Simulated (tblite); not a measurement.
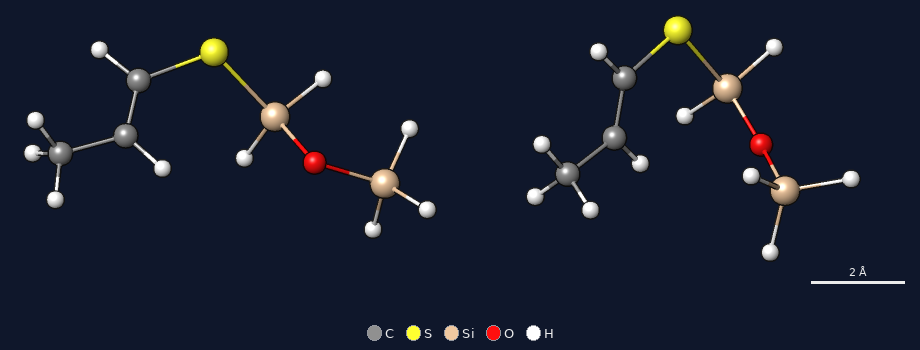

Two geometries of C₃H₁₀OSSi₂, drawn at one scale. One is the start of a relaxation, the other its converged end. A ball-and-stick model, seen at a tilt.

Method: tblite, GFN2-xTB geometry optimisation, gas phase. 

Q: Which one is relaxed?

A: The right one is the relaxed one. The atom that moves furthest after the best rigid fit is an H atom (3.17 Å). By element the largest moves are H 3.17 Å, Si 1.48 Å, O 1.29 Å, C 1.12 Å, S 0.65 Å. Some distances before and after: Si–Si 2.808 → 3.197 Å, O–Si 1.738 → 1.628 Å, O–Si 1.716 → 1.611 Å, C–H 1.133 → 1.087 Å. Among the angles between lasting bonds that change: Si–O–Si 108.7° → 161.5°, C–S–Si 114.3° → 106.6°, S–C–H 117.8° → 110.4°. Groups turn about O–Si by about 155°, O–Si by about 150°, C–C by about 60°. Over 204 geometry steps the energy falls by 25.8 kcal/mol.

The GFN2-xTB geometry optimisation behind this (17 atoms in its input) needed 1.9 s of wall time on one thread of Arm Neoverse V1, with a peak memory of 0.18 GiB. The host was shared with other jobs, which can slow a run.
